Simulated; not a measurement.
LiSi16: molecular dynamics (part 1 of 3)

The run: molecular dynamics of LiSi16 (defect cell, 17 atoms in the cell). Method and program: DFT PBEsol, scalar-relativistic, plane waves, PAW, PAW set soft_1, spin-polarised.

One setting was made poor on purpose. It belongs to a series of runs on one base structure; here: dynamics from the last frame of the run before.

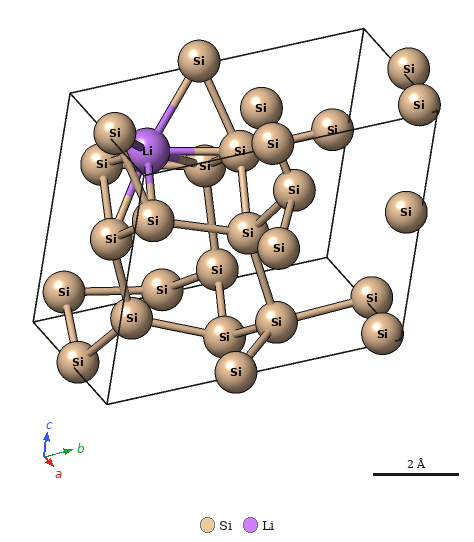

Figure 1. The input geometry (ball-and-stick view of the cell of the calculation, seen slightly off an axis). An atom can appear more than once, as a periodic image.

Input
```yaml
crystal:
  lattice:
    - [0.0, 5.43, 5.43]
    - [5.43, 0.0, 5.43]
    - [5.43, 5.43, 0.0]
  atoms:
    - { symbol: Si, position: [-0.05377407, -0.05142614, 0.0224305] }
    - { symbol: Si, position: [0.13531108, 0.05023792, 0.16554735] }
    - { symbol: Si, position: [-0.00514038, -0.05139417, 0.57071007] }
    - { symbol: Si, position: [0.05742727, 0.13439139, 0.67132533] }
    - { symbol: Si, position: [0.00626143, 0.43491931, 0.02007087] }
    - { symbol: Si, position: [0.15050624, 0.57375367, 0.12114505] }
    - { symbol: Si, position: [-0.02838892, 0.52554953, 0.52342907] }
    - { symbol: Si, position: [0.16495539, 0.58199644, 0.64135214] }
    - { symbol: Si, position: [0.48572487, 0.03165186, -0.00959168] }
    - { symbol: Si, position: [0.54319186, 0.17819646, 0.16194302] }
    - { symbol: Si, position: [0.46349422, 0.08604081, 0.50495727] }
    - { symbol: Si, position: [0.63263671, 0.17171826, 0.62174768] }
    - { symbol: Si, position: [0.50383008, 0.52906772, -0.03346846] }
    - { symbol: Si, position: [0.6553048, 0.65740031, 0.04937154] }
    - { symbol: Si, position: [0.52888613, 0.54502766, 0.42474949] }
    - { symbol: Si, position: [0.59439896, 0.6640589, 0.60241126] }
    - { symbol: Li, position: [0.22477118, 0.2354491, 0.76243786], spin: 1.0 }
magnetization:
  spin_polarized: true
basis:
  ecutwfc: 420.0
kpoints:
  mp_grid: { grid: [2, 2, 2] }
hamiltonian:
  xc: pbesol
  pseudopotentials: { kind: paw, paw: { folder: soft_1 } }
scf:
  occupations: { method: fermi_dirac, width: 0.02 }
  lower_state_search: "off"
  convergence: { dr2_threshold: 0.01 }
  max_iter: 79
md:
  timestep: 1
  n_steps: 80
  ensemble: nvt_langevin
  temperature: 1680.0
  initial_velocities: maxwell_boltzmann
  seed: 831905
  friction: 0.01
```

Machine: 1 thread of Arm Neoverse V2, 24 GiB of memory available, shared host.

Launch command:
```bash
dft run input.yaml --threads 1 --pin off --max-ram 3072MiB --backend cpu --events-out ev --progress --plain --runs-dir out
```

What the program printed
```
Warning: md: disabling space-group detection — thermal motion breaks the input geometry's symmetry, so no spatial operation reduces the k-mesh or symmetrises the density; time reversal is kept, so that k and −k are solved as one point where they differ and the mesh holds both, and exact exchange and, on two spinor components, a DFT+U term hold to it where the run has them: on two components no moment then forms, and a state that bears one, which a typed moment (crystal.atoms[].spin; refused beside efield: under a hybrid functional) reaches, can lie lower, under hf by electronvolts; crystal.symmetry.detect: false (a key that needs symmetry detection or time reversal refuses this as the deck is read) with time_reversal: false beside it drops time reversal too
Warning: [file] the record states the generating functional pbe (its physics header spells it `PBE`), which answers neither for hamiltonian.xc's functional nor for the pbesol family's — results may be inconsistent (PPs are generated against a specific XC)
Warning: [file] the record states the generating functional pbe (its physics header spells it `PBE`), which answers neither for hamiltonian.xc's functional nor for the pbesol family's — results may be inconsistent (PPs are generated against a specific XC)
Warning: scf.convergence.dr2_threshold = 1e-2 eV is looser than this run's default, which is 1e-7 eV or tighter. The error in the forces grows as the threshold's square root, so leave the key out unless less accurate forces are enough
Engine: dft, aarch64-unknown-linux-gnu
Pseudopotentials: kind: paw
Pseudopotential: Si, paw, valence charge 4, recommended cutoff 420 eV (normal), [file]
Pseudopotential: Li, paw, valence charge 3, recommended cutoff 420 eV (normal), [file]
Functional definition: PBEsol
  exchange = pbesol_x
  correlation = pbesol_c
Crystal: 17 atoms, lattice volume = 320.206 Å³
Basis set: ecut = 420 eV, 6231 PW (Γ), exchange–correlation on 108×108×108 points (8 copies of the dense FFT grid, shifted against one another)
Bands: 51, of which v1, the nominal top of the filled ones, is band 34 counted from 1 (33 counted from 0)
Symmetry: 1 space group operations
k-points: 8
Non-local potential: Si, projectors of the file, l = 0: 2, l = 1: 2, l = 2: 1
Non-local potential: Li, projectors of the file, l = 0: 3, l = 1: 2, l = 2: 1
PAW form: soft (Blöchl's): semilocal exchange-correlation on the pseudo side does not see the compensation charge
PAW frozen core: Si, regenerated for the run's functional, and the local potential with it (the file was generated under x = pbe(κ = 0.804, μ = 0.2195149727645171), c = pbe(β = 0.06672455060314922))
PAW one-centre angular grid: Si, 110 points (default); XC on 64 Gauss nodes
PAW one-centre angular grid: Li, 110 points (default); XC on 64 Gauss nodes
Initial density: superposition of atomic densities (chi_scale 0.1, normalization cell, long waves kept (reshape's long-wave potential 0.03 eV rms))
Starting moments: Σ|m| = 1 μB on 1 of 17 sites
Initial wavefunctions: pseudopotential atomic-orbital guess
Functional: x = pbesol(κ = 0.804, μ = 0.12345679012345678), c = pbesol(β = 0.046)
SCF iter   1: F=—  HF=-10143.547574 eV  |F-HF|=—  |Δ(HF+E_count)|=         —  Δρ=3.56e-2 (↑3.31e-2 ↓3.56e-2)  dr2=1.01e1  dr2_m=1.93e0  M=0.073 μB ∫|m|=0.119 μB  β_m=0.30  ethr=3.10e-3  ⟨swp⟩=8.6  Hψ=4562  notcnv=0  defer=46
preconditioner: auto → Kerker (q_TF=auto, 2.102 Å⁻¹)  [metal: Δε(μ)=0.029 eV  Ē_g=7.845 eV  σ=0.020 eV  W_gap=0.34  n_scr=58 (ndim 8)  ℏωp=16.7 eV  f_vac=0.000  D(μ)=4.99/eV (n_scr^D=26)]
spin=Collinear: Kerker preconditioning applied to the charge; magnetization (m = ρ↑ − ρ↓) channel mixes plain (no charge-response kernel on spin).
SCF iter   2: F=—  HF=-10142.811077 eV  |F-HF|=—  |Δ(HF+E_count)|=   7.36e-1  Δρ=2.61e-2 (↑2.41e-2 ↓2.61e-2)  dr2=5.99e0  dr2_m=9.63e-1  M=0.089 μB ∫|m|=0.118 μB  β_m=0.30  ethr=3.10e-3  ⟨swp⟩=1.6  Hψ=965  notcnv=0  defer=89
SCF iter   3: F=—  HF=-10141.455299 eV  |F-HF|=—  |Δ(HF+E_count)|=    1.36e0  Δρ=1.33e-2 (↑1.30e-2 ↓1.33e-2)  dr2=1.51e-1  dr2_m=4.81e-1  M=0.075 μB ∫|m|=0.098 μB  β_m=0.30  ethr=3.10e-3  ⟨swp⟩=3.0  Hψ=1397  notcnv=0  defer=89
SCF iter   4: F=—  HF=-10141.555562 eV  |F-HF|=—  |Δ(HF+E_count)|=   1.00e-1  Δρ=9.46e-3 (↑9.14e-3 ↓9.46e-3)  dr2=8.80e-2  dr2_m=2.40e-1  M=0.066 μB ∫|m|=0.085 μB  β_m=0.30  ethr=2.25e-4  ⟨swp⟩=2.0  Hψ=1324  notcnv=0  defer=154
SCF iter   5: F=—  HF=-10141.606333 eV  |F-HF|=—  |Δ(HF+E_count)|=   5.08e-2  Δρ=6.44e-3 (↑6.40e-3 ↓6.44e-3)  dr2=5.92e-3  dr2_m=1.20e-1  M=0.059 μB ∫|m|=0.075 μB  β_m=0.30  ethr=1.31e-4  ⟨swp⟩=2.1  Hψ=1326  notcnv=0  defer=154
SCF iter   6: F=—  HF=-10141.632484 eV  |F-HF|=—  |Δ(HF+E_count)|=   2.62e-2  Δρ=4.55e-3 (↑4.51e-3 ↓4.55e-3)  dr2=2.33e-3  dr2_m=5.99e-2  M=0.054 μB ∫|m|=0.067 μB  β_m=0.30  ethr=8.84e-6  ⟨swp⟩=3.0  Hψ=1956  notcnv=0
SCF iter   7: F=—  HF=-10141.646060 eV  |F-HF|=—  |Δ(HF+E_count)|=   1.36e-2  Δρ=3.20e-3 (↑3.20e-3 ↓3.19e-3)  dr2=1.36e-4  dr2_m=3.00e-2  M=0.049 μB ∫|m|=0.061 μB  β_m=0.30  ethr=3.48e-6  ⟨swp⟩=3.1  Hψ=1957  notcnv=0
Mixer restart at iter 7: flushing history
spin-set hold released at iteration 7 (site moments contracting): the magnetisation degrees of freedom join the quasi-Newton model from the next iteration; the mixer history was flushed
SCF iter   8: F=—  HF=-10141.652882 eV  |F-HF|=—  |Δ(HF+E_count)|=   6.82e-3  Δρ=2.26e-3 (↑2.26e-3 ↓2.26e-3)  dr2=8.28e-5  dr2_m=1.50e-2  M=0.046 μB ∫|m|=0.055 μB  β_m=0.65  ethr=2.03e-7  ⟨swp⟩=2.6  Hψ=1427  notcnv=0
iter 9 did not close the SCF: its close was put off for a magnetic moment that had not settled (scf_convergence_deferred on its scf_iter line)
SCF iter   9: F=-10141.660033 eV  HF=-10141.660021 eV  |F-HF|=1.22e-5  |Δ(HF+E_count)|=   7.14e-3  Δρ=4.28e-5 (↑3.97e-5 ↓4.28e-5)  dr2=6.03e-6  dr2_m=4.45e-6  M=0.032 μB ∫|m|=0.036 μB  β_m=0.82  ethr=1.24e-7  ⟨swp⟩=3.0  Hψ=1954  notcnv=0
iter 10 did not close the SCF: its close was put off for a magnetic moment that had not settled (scf_convergence_deferred on its scf_iter line)
SCF iter  10: F=-10141.660043 eV  HF=-10141.660039 eV  |F-HF|=4.24e-6  |Δ(HF+E_count)|=   1.79e-5  Δρ=2.51e-5 (↑2.32e-5 ↓2.51e-5)  dr2=1.92e-6  dr2_m=1.55e-6  M=0.027 μB ∫|m|=0.030 μB  β_m=0.91  ethr=9.00e-9  ⟨swp⟩=1.0  Hψ=2222  notcnv=0
iter 11 did not close the SCF: its close was put off for a magnetic moment that had not settled (scf_convergence_deferred on its scf_iter line)
SCF iter  11: F=-10141.660051 eV  HF=-10141.660049 eV  |F-HF|=1.90e-6  |Δ(HF+E_count)|=   1.01e-5  Δρ=1.57e-5 (↑1.51e-5 ↓1.57e-5)  dr2=2.31e-7  dr2_m=6.83e-7  M=0.020 μB ∫|m|=0.022 μB  β_m=0.96  ethr=2.87e-9  ⟨swp⟩=1.0  Hψ=2092  notcnv=0
iter 12 did not close the SCF: its close was put off for a magnetic moment that had not settled (scf_convergence_deferred on its scf_iter line)
SCF iter  12: F=-10141.660057 eV  HF=-10141.660057 eV  |F-HF|=4.88e-7  |Δ(HF+E_count)|=   7.87e-6  Δρ=7.93e-6 (↑7.93e-6 ↓7.81e-6)  dr2=5.13e-8  dr2_m=1.78e-7  M=0.010 μB ∫|m|=0.011 μB  β_m=0.98  ethr=3.44e-10  ⟨swp⟩=1.0  Hψ=2619  notcnv=0
iter 13 did not close the SCF: its close was put off for a magnetic moment that had not settled (scf_convergence_deferred on its scf_iter line)
SCF iter  13: F=-10141.660059 eV  HF=-10141.660059 eV  |F-HF|=6.13e-8  |Δ(HF+E_count)|=   2.22e-6  Δρ=2.96e-6 (↑2.96e-6 ↓2.79e-6)  dr2=1.69e-8  dr2_m=2.29e-8  M=0.004 μB ∫|m|=0.004 μB  β_m=0.99  ethr=7.65e-11  ⟨swp⟩=1.0  Hψ=2625  notcnv=0
iter 14 did not close the SCF: its close was put off for a magnetic moment that had not settled (scf_convergence_deferred on its scf_iter line)
SCF iter  14: F=-10141.660059 eV  HF=-10141.660059 eV  |F-HF|=7.22e-10  |Δ(HF+E_count)|=   3.47e-7  Δρ=5.59e-7 (↑5.59e-7 ↓5.34e-7)  dr2=2.86e-9  dr2_m=6.86e-10  M=0.000 μB ∫|m|=0.001 μB  β_m=0.99  ethr=2.52e-11  ⟨swp⟩=1.0  Hψ=2620  notcnv=0
SCF iter  15: F=-10141.660059 eV  HF=-10141.660059 eV  |F-HF|=5.46e-12  |Δ(HF+E_count)|=   6.40e-9  Δρ=1.02e-7 (↑9.08e-8 ↓1.02e-7)  dr2=1.21e-10  dr2_m=1.54e-11  M=0.000 μB ∫|m|=0.000 μB  ethr=4.26e-12  ⟨swp⟩=1.0  Hψ=2551  notcnv=0
WARN: the starting moments were not kept: the SCF closed with an absolute magnetisation of 5.7e-5 μB, where they sum to 1 μB in size (1 site). That is at most 0.1 of that sum. Measured as dr2_m measures the in/out step, that magnetisation stands 7.9e-11 eV from none, at or under the dr2_threshold of 1.0e-2 eV: it is no larger than a step whose dr2_m would equal this threshold. The system may hold no moment; this SCF shows only that its start led to no more than that. To try another start: raise the starting moments (crystal.atoms[].spin, magnetization.per_species, magnetization.initial_magnetization, or on a non-collinear deck that types none of these the spinor_matrix: blocks that start its atoms; where the total moment is fixed, keep their sum and leave initial_magnetization as it is; typed ones take the place of any that the run laid by itself, positive ones on a crystal's lanthanoids without a Hubbard term where scf.initial_density.shell_occupations: [] is typed) or, if the notice of its spin-set hold's release reads "site moments contracting" or "site moments show no strong build", lengthen the hold (scf.mixing.spin_hold: { on: { confirm: 4 } }). Each may lead to a state that holds a moment. A second SCF, from the converged charge density, with the starting moments and any scf.initial_density.shell_occupations laid on it anew, would have followed, and was not run: the deck does not ask for one (magnetization.retry_lost_moments is false, the default). To let it run, set magnetization.retry_lost_moments: true and run the deck again, where that key's refused combinations let it; where memory then withholds it, that run's warning says so.
SCF 1 converged in 15 iterations: F = -10141.660059 eV  dr2 = 1.21e-10
  greatest PAW one-centre occupation: 1.000 electrons in one spin orbital (limit 2), on the Li atom at site 16 (counted from 0), in its partial waves of l = 0
md step     0: t =     0.00 fs  T =  1581.2 K  F+E_penalty+E_count = -10141.66005942 eV  E_kin = 3.474509 eV  (15 SCF iters)
Initial density: handed on by an earlier stage of this run
Starting moments: Σ|m| = 1 μB on 1 of 17 sites; this step starts from the density that it was given
Initial wavefunctions: those handed on with the density
iter 1 solved again at ethr=6.21e-6 eV; its pass at ethr=3.10e-3 eV (dr2=4.16e-3 eV) is discarded
[...]
preconditioner: auto → Kerker (q_TF=auto, 2.102 Å⁻¹)  [metal: Δε(μ)=0.044 eV  Ē_g=7.717 eV  σ=0.020 eV  W_gap=0.49  n_scr=58 (ndim 8)  ℏωp=16.7 eV  f_vac=0.000  D(μ)=6.57/eV (n_scr^D=50)]
spin=Collinear: Kerker preconditioning applied to the charge; magnetization (m = ρ↑ − ρ↓) channel mixes plain (no charge-response kernel on spin).
the starting moments were not kept: the SCF closed with an absolute magnetisation of 4.4e-5 μB, where they sum to 1 μB in size (1 site). That is at most 0.1 of that sum. Measured as dr2_m measures the in/out step, that magnetisation stands 4.8e-11 eV from none, at or under the dr2_threshold of 1.0e-2 eV: it is no larger than a step whose dr2_m would equal this threshold.
md step     1: t =     1.00 fs  T =  1597.8 K  F+E_penalty+E_count = -10141.65141924 eV  E_kin = 3.511136 eV  (6 SCF iters)
[... from here on the SCF iterations and repeated set-up lines of each step are left out, up to the last step ...]
md step     2: t =     2.00 fs  T =  1599.0 K  F+E_penalty+E_count = -10141.63807800 eV  E_kin = 3.513693 eV  (6 SCF iters)
md step     3: t =     3.00 fs  T =  1685.8 K  F+E_penalty+E_count = -10141.61527626 eV  E_kin = 3.704520 eV  (7 SCF iters)
md step     4: t =     4.00 fs  T =  1684.8 K  F+E_penalty+E_count = -10141.59098951 eV  E_kin = 3.702307 eV  (7 SCF iters)
md step     5: t =     5.00 fs  T =  1577.7 K  F+E_penalty+E_count = -10141.56776178 eV  E_kin = 3.466918 eV  (8 SCF iters)
md step     6: t =     6.00 fs  T =  1518.6 K  F+E_penalty+E_count = -10141.54466154 eV  E_kin = 3.337028 eV  (8 SCF iters)
md step     7: t =     7.00 fs  T =  1640.0 K  F+E_penalty+E_count = -10141.52758941 eV  E_kin = 3.603785 eV  (8 SCF iters)
```

Time and hardware: the PBEsol dynamics run behind this (17 atoms in its input) took 26 min of wall time on one thread of Arm Neoverse V2. The machine was shared with other jobs. The program was a development build.
